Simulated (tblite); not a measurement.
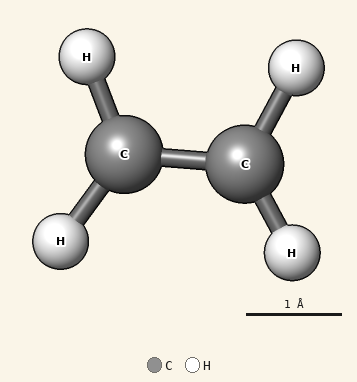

*The structure as given in the input (ball-and-stick view, seen on its broad side).*

# Geometry relaxation, with input and output: C2H4

- system: C2H4 (Ethylene), SMILES C=C
- method: GFN2-xTB geometry optimisation, gas phase (tblite 0.8.0)

## Input
```
{"job": {"xc": "GFN2-xTB", "basis": "xTB", "kind": "relax"}, "charge": 0, "multiplicity": 1}
C     -0.572900     0.262000    -0.093200
C      0.599800    -0.248600     0.004600
H     -1.223300     0.123900     0.784700
H     -0.912200     0.830000    -1.024700
H      0.801500    -0.772800     1.013100
H      1.319600    -0.186600    -0.770700
```

The first line tells a small driver script what to run in tblite; the rest is the geometry in Å.

Hardware: 1 CPU thread, shared host.

Launched with:
```bash
OMP_NUM_THREADS=1 python <driver script> task.json out
```

## The program's output
```
step      E/eV     max force
  0    -170.34120    3.193
  1    -170.46545    2.653
  2    -170.54987    0.812
  3    -170.58763    0.656
  4    -170.61430    0.551
  5    -170.63041    0.381
  6    -170.64138    0.297
  7    -170.64499    0.143
  8    -170.64611    0.147
  9    -170.64705    0.149
 10    -170.64804    0.109
 11    -170.64875    0.091
 12    -170.64913    0.063
 13    -170.64937    0.058
 14    -170.64958    0.051
 15    -170.64967    0.022
 16    -170.64969    0.005
 17    -170.64969    0.001
```

## Trajectory as extended XYZ (Å, eV, eV/Å), 12 frames, from step=0 to step=17
```
6
Properties=species:S:1:pos:R:3:forces:R:3 step=0 energy=-170.34120
C    -0.5729    0.2620   -0.0932   -2.6990   1.4740  -0.7700
C     0.5998   -0.2486    0.0046    1.6410  -1.6080   2.2170
H    -1.2233    0.1239    0.7847   -0.1560   0.5030  -0.9580
H    -0.9122    0.8300   -1.0247    0.2310  -0.8660   1.5840
H     0.8015   -0.7728    1.0131    0.3490   0.6780  -1.9360
H     1.3196   -0.1866   -0.7707    0.6340  -0.1810  -0.1380
6
Properties=species:S:1:pos:R:3:forces:R:3 step=1 energy=-170.46545
C    -0.6114    0.2830   -0.1042    2.3070  -1.1020   0.4780
C     0.6232   -0.2716    0.0362   -2.3840   1.1180  -0.3220
H    -1.2255    0.1311    0.7710   -0.5790   0.4680  -0.5030
H    -0.9089    0.8177   -1.0021   -0.1250  -0.2330   0.5400
H     0.8065   -0.7631    0.9854    0.5170   0.0000  -0.5380
H     1.3287   -0.1892   -0.7727    0.2630  -0.2500   0.3460
6
Properties=species:S:1:pos:R:3:forces:R:3 step=3 energy=-170.58763
C    -0.5890    0.2712   -0.0951   -0.5030   0.1910   0.0650
C     0.5978   -0.2584    0.0317    0.6190  -0.2130  -0.0370
H    -1.2437    0.1482    0.7501   -0.4930   0.3100  -0.2260
H    -0.9108    0.8060   -0.9781   -0.0940  -0.1000   0.2360
H     0.8241   -0.7611    0.9622    0.3900  -0.0530  -0.2920
H     1.3341   -0.1979   -0.7572    0.0820  -0.1350   0.2530
6
Properties=species:S:1:pos:R:3:forces:R:3 step=4 energy=-170.61430
C    -0.5889    0.2697   -0.0894   -0.4460   0.1580   0.0620
C     0.5987   -0.2568    0.0291    0.4960  -0.2260   0.0830
H    -1.2631    0.1629    0.7355   -0.4480   0.1820   0.0200
H    -0.9137    0.7984   -0.9617   -0.1460   0.0980  -0.1330
H     0.8409   -0.7612    0.9448    0.3520  -0.1710   0.0230
H     1.3387   -0.2050   -0.7446    0.1920  -0.0400  -0.0550
6
Properties=species:S:1:pos:R:3:forces:R:3 step=6 energy=-170.64138
C    -0.5943    0.2684   -0.0786    0.0110  -0.0040  -0.0160
C     0.6052   -0.2583    0.0295   -0.1020  -0.0240   0.1350
H    -1.3079    0.1887    0.7205   -0.1060   0.0180   0.0800
H    -0.9246    0.7954   -0.9512   -0.0290   0.0950  -0.1970
H     0.8792   -0.7719    0.9290    0.1810  -0.1580   0.1750
H     1.3549   -0.2143   -0.7355    0.0450   0.0720  -0.1770
6
Properties=species:S:1:pos:R:3:forces:R:3 step=7 energy=-170.64499
C    -0.5961    0.2686   -0.0771    0.0480  -0.0110  -0.0340
C     0.6057   -0.2594    0.0318   -0.1040  -0.0060   0.0940
H    -1.3178    0.1933    0.7200    0.0050   0.0050   0.0070
H    -0.9271    0.7972   -0.9541    0.0380   0.0150  -0.0750
H     0.8895   -0.7773    0.9307    0.0990  -0.0750   0.0700
H     1.3582   -0.2143   -0.7376   -0.0870   0.0720  -0.0610
6
Properties=species:S:1:pos:R:3:forces:R:3 step=9 energy=-170.64705
C    -0.5966    0.2689   -0.0782   -0.0050  -0.0070   0.0130
C     0.6039   -0.2612    0.0367    0.0150  -0.0130   0.0090
H    -1.3197    0.1946    0.7204    0.0260   0.0200  -0.0520
H    -0.9254    0.7985   -0.9594    0.0750  -0.0440   0.0230
H     0.8970   -0.7826    0.9350    0.0260   0.0040  -0.0400
H     1.3533   -0.2103   -0.7408   -0.1360   0.0400   0.0460
6
Properties=species:S:1:pos:R:3:forces:R:3 step=10 energy=-170.64804
C    -0.5966    0.2687   -0.0784   -0.0320  -0.0030   0.0360
C     0.6026   -0.2624    0.0401    0.0580  -0.0140  -0.0210
H    -1.3204    0.1961    0.7189    0.0010   0.0220  -0.0420
H    -0.9223    0.7980   -0.9616    0.0810  -0.0550   0.0430
H     0.9024   -0.7856    0.9362   -0.0110   0.0290  -0.0620
H     1.3468   -0.2068   -0.7414   -0.0960   0.0210   0.0460
6
Properties=species:S:1:pos:R:3:forces:R:3 step=12 energy=-170.64913
C    -0.5967    0.2676   -0.0765   -0.0170  -0.0060   0.0340
C     0.6015   -0.2638    0.0437    0.0190   0.0020  -0.0180
H    -1.3238    0.2001    0.7151   -0.0420   0.0060   0.0210
H    -0.9153    0.7947   -0.9619    0.0560  -0.0270   0.0070
H     0.9099   -0.7884    0.9342   -0.0290   0.0170  -0.0130
H     1.3368   -0.2022   -0.7409    0.0120   0.0080  -0.0310
6
Properties=species:S:1:pos:R:3:forces:R:3 step=13 energy=-170.64937
C    -0.5969    0.2671   -0.0751    0.0010  -0.0080   0.0210
C     0.6016   -0.2639    0.0439   -0.0110   0.0090  -0.0080
H    -1.3259    0.2013    0.7146   -0.0390  -0.0010   0.0330
H    -0.9123    0.7931   -0.9614    0.0370  -0.0110  -0.0100
H     0.9109   -0.7885    0.9331   -0.0190   0.0020   0.0120
H     1.3351   -0.2011   -0.7413    0.0310   0.0080  -0.0480
6
Properties=species:S:1:pos:R:3:forces:R:3 step=15 energy=-170.64967
C    -0.5976    0.2663   -0.0725    0.0100  -0.0020  -0.0020
C     0.6018   -0.2639    0.0437   -0.0170   0.0060   0.0040
H    -1.3295    0.2024    0.7156   -0.0060  -0.0040   0.0120
H    -0.9067    0.7907   -0.9616    0.0010   0.0050  -0.0100
H     0.9108   -0.7884    0.9325    0.0010  -0.0060   0.0150
H     1.3336   -0.1992   -0.7441    0.0120   0.0020  -0.0180
6
Properties=species:S:1:pos:R:3:forces:R:3 step=17 energy=-170.64969
C    -0.5976    0.2663   -0.0725    0.0000   0.0000   0.0000
C     0.6017   -0.2638    0.0437    0.0000   0.0010   0.0000
H    -1.3294    0.2021    0.7161    0.0000  -0.0010   0.0000
H    -0.9064    0.7908   -0.9620    0.0000   0.0010   0.0000
H     0.9104   -0.7885    0.9331    0.0000   0.0000   0.0000
H     1.3337   -0.1990   -0.7447   -0.0010  -0.0010   0.0000
```

## Results in brief

```csv
quantity,value
outcome,converged
total energy,−170.6497 eV
peak memory,0.18 GiB
```

Run time: the GFN2-xTB geometry optimisation behind this (6 atoms in its input) took 0.05 s of wall time on one thread of Arm Neoverse V2. The machine was shared, so the time is rough.
